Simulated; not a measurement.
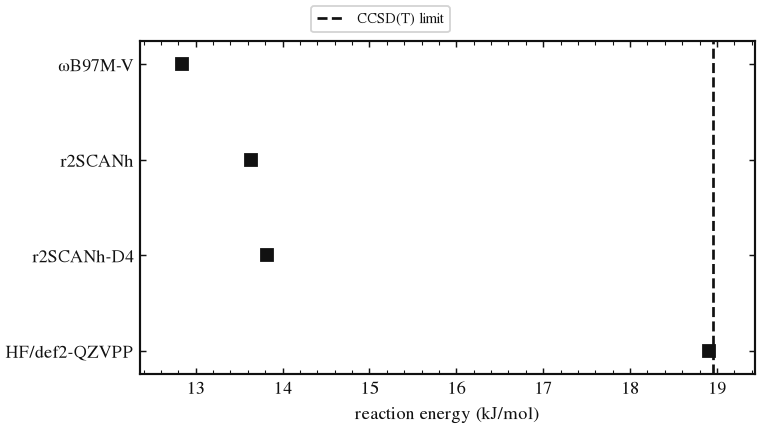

Electronic reaction energy of C₂H₆SSi (CC1[SiH2]S1) → C₂H₆SSi (S[SiH]1CC1) (SMILES in brackets) at several levels (functionals in def2-TZVPP unless a basis is named), isolated molecules at PBE0-D4 triple-zeta geometries, minima by their frequencies, no zero-point or thermal terms. The line is frozen-core CCSD(T) at the basis limit (MP2 extrapolated from triple and quadruple zeta, plus CCSD(T) less MP2 in a smaller set). No dispersion term is added to r2SCANh.

Q: What do zero-point energy and temperature add?

A: Zero-point change −4.1 kJ/mol; at 298.15 K and 1 bar the CCSD(T) limit plus thermal terms gives an enthalpy of reaction of 16.1 and a free energy of 13.2 kJ/mol (harmonic PBE0-D4 modes, ideal gas).

Q: What range do the values span, the line included?

A: From 12.8 kJ/mol (ωB97M-V) to 19.0 kJ/mol (CCSD(T) limit).
